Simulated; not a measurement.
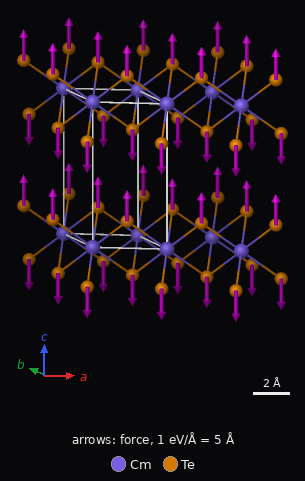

Starting geometry of crystalline CmTe2 (built on the CdI2 type) with the computed forces as purple arrows. Style: ball-and-stick. Shown: the cell of the calculation, repeated 2 × 1 × 1 with one cell outlined, slightly off an axis.

Case: volume 44.795 Å^3/atom.

Level of theory: DFT PBE+U, scalar-relativistic, plane waves, PAW. (plane-wave cutoff 420 eV; k-point mesh 8 × 8 × 4; occupations gaussian; smearing width 0.05 eV; U Cm 4.0 eV; collinear spin; cell relaxed at fixed volume; force threshold 0.04 eV/Å; at most 40 steps)

Q: What follows when this structure is relaxed?

A: It isn't relaxed: the largest force vector, on Te atoms, is 0.36 eV/Å. The atoms end up moving mostly along the starting forces (cosine between the two patterns 1.00). Over 3 accepted moves (4 points after the start) the energy falls by 12.5 meV per atom. Largest force component: 0.36 eV/Å at the start, 0.0091 eV/Å at the end. Pressure: 1.58 GPa at the start and −0.04 GPa at the end. The SCF was repeated once at an unchanged geometry on a basis and grid sized afresh for the cell, which shifted the energy by less than 0.05 meV per atom at most. The largest moves relative to the cell, 0.089 Å, are those of Te atoms. Cm stays in place. The drawn cell changes at constant volume: a = b 4.281 → 4.343 Å (+1.4 %), c 8.468 → 8.228 Å (−2.8 %). Some distances before and after: Cm–Te 3.067 → 3.119 Å. The space group stays P-3m1 (No. 164). The run may lie on a higher electronic state than the lowest, so the end point isn't shown to be the ground-state structure. The run took 68 s on 2 threads of Arm Neoverse V2, with other jobs on the host, peak memory 0.67 GiB.
